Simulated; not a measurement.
Input

```
crystal:
  periodic: [false, false, false]
  atoms:
    - {symbol: Co, position_ang: [0.001325, -0.001240, 0.164978]}
    - {symbol: N, position_ang: [0.002810, -0.004177, 1.809250]}
    - {symbol: O, position_ang: [0.001573, -0.003979, 2.962405]}
    - {symbol: C, position_ang: [1.622625, -0.004859, -0.597524]}
    - {symbol: O, position_ang: [2.671625, -0.007976, -1.061943]}
    - {symbol: C, position_ang: [-0.808140, 1.410204, -0.584396]}
    - {symbol: O, position_ang: [-1.332451, 2.324125, -1.038215]}
    - {symbol: C, position_ang: [-0.815562, -1.402526, -0.595791]}
    - {symbol: O, position_ang: [-1.343814, -2.309562, -1.058754]}
basis:
  gaussian: {orbitals: def2-TZVP, initial_orbitals: start.molden}
hamiltonian: {xc: pbe0, dispersion: d4}
scf: {omitted_lower_state_checks: [starts]}
output: {orbitals: {seedname: orbitals}}
```

Command:

```sh
dft run in.yaml --threads 4 --pin off --events-out ev --progress --plain --max-ram 8704MiB
```

Geometry: r2SCAN-D4/def2-SVP.

Computed with an electronic-structure code, RKS PBE0-D4/def2-TZVP.

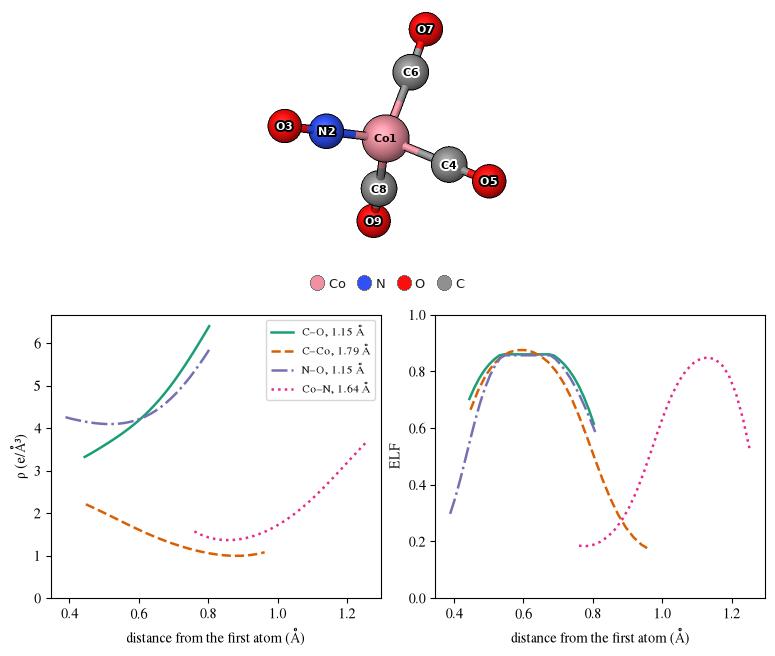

C$_{3}$CoNO$_{4}$. Total electron density and ELF along straight lines between neighbouring atoms. The curves leave out the atomic cores. The structure is drawn too.

Q: Compare the contacts.

A: C–O (1.15 Å): ρ at the midpoint is about 4 e/Å³; the ELF peaks at about 0.85 between the atoms; a short, multiple covalent bond.
C–Co (1.79 Å): ρ is about 1 e/Å³ halfway; the ELF peaks at about 0.90 in the valence shell of C, 0.6 Å from its nucleus, and is about 0.25 at the midpoint.
N–O (1.15 Å): ρ is about 4.1 e/Å³ halfway; the ELF peaks at about 0.85 between the atoms: a multiple bond.
Co–N (1.64 Å): ρ is about 1.4 e/Å³ halfway; the ELF peaks at about 0.85 in the valence shell of N, 0.5 Å from its nucleus, and is about 0.20 at the midpoint.

The PBE0-D4/def2-TZVP single point behind this (9 atoms in its input) needed 3.8 s (wall time) on 4 threads of Intel Xeon 6975P-C. The host was shared, so the time is rough. The program was a development build.
